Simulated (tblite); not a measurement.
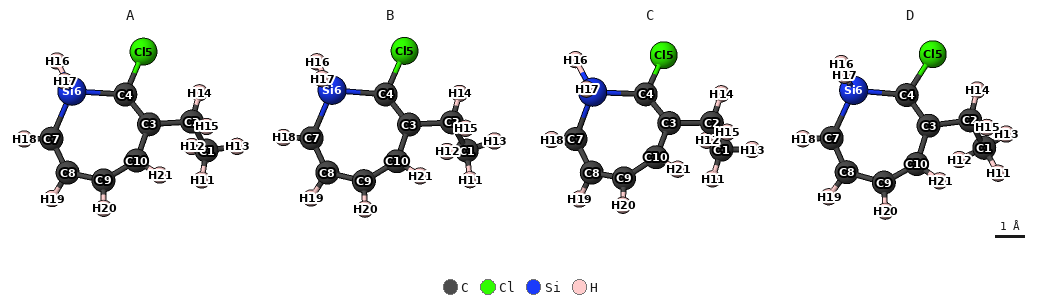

4 geometries from one relaxation of C₈H₁₁ClSi, in shuffled order. A ball-and-stick model, seen face on.

These are results of GFN2-xTB geometry optimisation, gas phase (tblite 0.8.0), not measurements. 

### Put them in the order of the run, from the start to the converged end.

D, B, A, C. They are steps 0, 32, 44, 127, at +0.727 eV, +0.090 eV, +0.037 eV relative to the last. The atom that moves furthest after the best rigid fit is H11 (0.98 Å). By element the largest moves are H 0.98 Å, Cl 0.56 Å, C 0.39 Å, Si 0.17 Å. Some distances before and after: Cl5–H14 2.006 → 2.522 Å, C2–Cl5 2.695 → 3.046 Å, C2–C3 1.479 → 1.509 Å, C9–C10 1.317 → 1.346 Å. Among the angles between lasting bonds that change: C2–C3–C4 115.4° → 123.2°, H12–C1–H13 115.8° → 108.6°, C4–Si6–C7 108.5° → 102.0°. Among other motions, torsion angles change about C1–C2 by about 40°, C4–Si6 by about 25°, Si6–C7 by about 25°. Over 127 geometry steps the energy falls by 0.727 eV. Cost: 4.5 s on 1 thread of Intel(R) Xeon(R) Processor @ 2.50GHz, on a shared host.
